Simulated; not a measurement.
**HfH5: what a guessed cell relaxes into**

Where does this trial cell of HfH5 go when cell and atoms are let free?

Method: DFT PBE, scalar-relativistic, plane waves, PAW.

## (1) The system as given

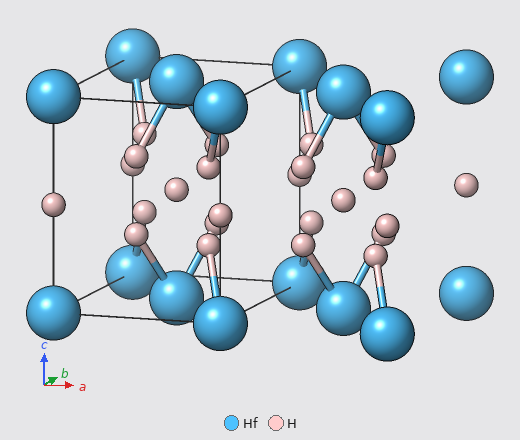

The starting structure, seen slightly off an axis (hafnium blue, hydrogen pink). 2×1×1 cells are drawn. Atoms on the faces are drawn again on the opposite ones.

Coordinates:

```cif
data_structure
_symmetry_space_group_name_H-M 'P 1'
_symmetry_Int_Tables_number 1
_cell_length_a 4.3346
_cell_length_b 5.8669
_cell_length_c 5.3921
_cell_angle_alpha 90.000
_cell_angle_beta 90.000
_cell_angle_gamma 90.000
_cell_volume 137.12
loop_
_atom_site_label
_atom_site_type_symbol
_atom_site_fract_x
_atom_site_fract_y
_atom_site_fract_z
_atom_site_occupancy
Hf1 Hf 0.00000 0.00000 0.00000 1
Hf2 Hf 0.50000 0.50000 0.00000 1
H1 H 0.34444 0.31956 0.31954 1
H2 H 0.65556 0.68044 0.31954 1
H3 H 0.15556 0.81956 0.68046 1
H4 H 0.84444 0.18044 0.68046 1
H5 H 0.65556 0.68044 0.68046 1
H6 H 0.34444 0.31956 0.68046 1
H7 H 0.84444 0.18044 0.31954 1
H8 H 0.15556 0.81956 0.31954 1
H9 H 0.00000 0.00000 0.50000 1
H10 H 0.50000 0.50000 0.50000 1
```

The cell is invented: random cell by space group and Wyckoff sites (Pbam, No. 55). The dimensions are guesses.

## (2) A first look at the guess

Contents of input.yaml:

```yaml
crystal:
  lattice:
    - [4.33456747, 0.0, 0.0]
    - [0.0, 5.86690122, 0.0]
    - [0.0, 0.0, 5.39208109]
  atoms:
    - { symbol: Hf, position: [0.0, 0.0, 0.0] }
    - { symbol: Hf, position: [0.5, 0.5, 0.0] }
    - { symbol: H, position: [0.34443516, 0.31956167, 0.319544] }
    - { symbol: H, position: [0.65556484, 0.68043833, 0.319544] }
    - { symbol: H, position: [0.15556484, 0.81956167, 0.680456] }
    - { symbol: H, position: [0.84443516, 0.18043833, 0.680456] }
    - { symbol: H, position: [0.65556484, 0.68043833, 0.680456] }
    - { symbol: H, position: [0.34443516, 0.31956167, 0.680456] }
    - { symbol: H, position: [0.84443516, 0.18043833, 0.319544] }
    - { symbol: H, position: [0.15556484, 0.81956167, 0.319544] }
    - { symbol: H, position: [0.0, 0.0, 0.5] }
    - { symbol: H, position: [0.5, 0.5, 0.5] }
basis:
  ecutwfc: 420
kpoints:
  mp_grid: { grid: [4, 4, 4] }
hamiltonian:
  xc: pbe
scf:
  occupations: { method: gaussian, width: 0.1 }
  lower_state_search: "off"
output:
  forces: true
  stress: true
  eigenvalues: true
```

Run with:

```console
$ dft run input.yaml --threads 1 --pin off --max-ram 2560MiB --backend cpu --events-out ev --progress --plain --runs-dir out
```

Log, shortened:

```text
Warning: RAYON_NUM_THREADS=1 ignored (pool sized by the plan → 1); use --threads N
[...]
Pseudopotentials: kind: paw
Pseudopotential: Hf, paw, valence charge 26, recommended cutoff 420 eV (normal), Hf.paw
Pseudopotential: H, paw, valence charge 1, recommended cutoff 420 eV (normal), H.paw
Functional definition: PBE
[...]
Crystal: 12 atoms, lattice volume = 137.123 Å³
Basis set: ecut = 420 eV, 2691 PW (Γ), exchange–correlation on 60×80×80 points (8 copies of the dense FFT grid, shifted against one another)
Bands: 43, of which v1, the nominal top of the filled ones, is band 31 counted from 1 (30 counted from 0)
Symmetry: 8 space group operations
Space group: Pbam (ITA 55), of the structure as read, at distance tolerance 5.2e-5 Å
[...]
Entropy (-TS):   -0.024516 eV (-2.043 meV/atom)
Fermi energy:    4.863338 eV
[...]
--- Forces (eV/Å), atoms counted from 1 ---
  atom   1  Hf     0.00000000     0.00000000     0.00000000
  atom   2  Hf     0.00000000     0.00000000     0.00000000
  atom   3  H      0.16682115     0.40894179    -0.91431171
  atom   4  H     -0.16682115    -0.40894179    -0.91431171
  atom   5  H     -0.16682115     0.40894179     0.91431171
  atom   6  H      0.16682115    -0.40894179     0.91431171
  atom   7  H     -0.16682115    -0.40894179     0.91431171
  atom   8  H      0.16682115     0.40894179     0.91431171
[...]
--- Stress (GPa, compression-positive) ---
       -8.974164       0.000000       0.000000
        0.000000     -17.315543       0.000000
        0.000000       0.000000     -22.291011
  P = ⅓ Tr σ = -16.1936 GPa (-161.936 kbar)
--- Band table (eV; the first three rows and the last of 27) ---
[...]
```

Wall time 12 s (1 thread of Intel Xeon at 2.50GHz (Skylake/Cascade Lake), shared host); peak memory 0.45 GiB.

The probe gives pressure -16.2 GPa, largest force 1.02 eV/Å, gap on this mesh none (metal). A cheap, loose relaxation comes first.

(Part 1 of 3 ends here.)
